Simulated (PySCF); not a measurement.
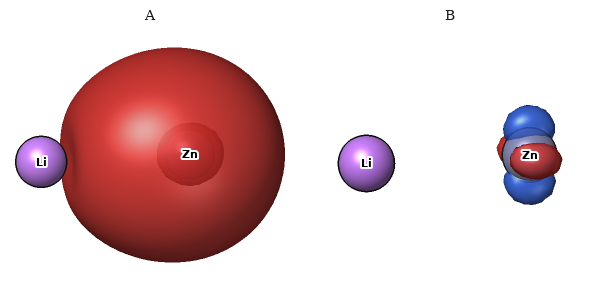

*LiZn (doublet). Two frontier β-spin orbitals, each drawn at the value that holds 80 % of its norm (blue and red are the two phases), in no order; of a degenerate pair one member is drawn.*

Theory: PBE0/6-31G(d,p), non-relativistic, at a bond length of 2.578 Å in PySCF 2.14.0.

**Label each orbital by symmetry, say whether it is occupied, and order them by energy.**

Orbital B: δ, occupied in this spin, −11.61 eV; almost wholly on Zn.
Orbital A: σ, occupied in this spin, −6.71 eV; mainly on Zn (90 %).
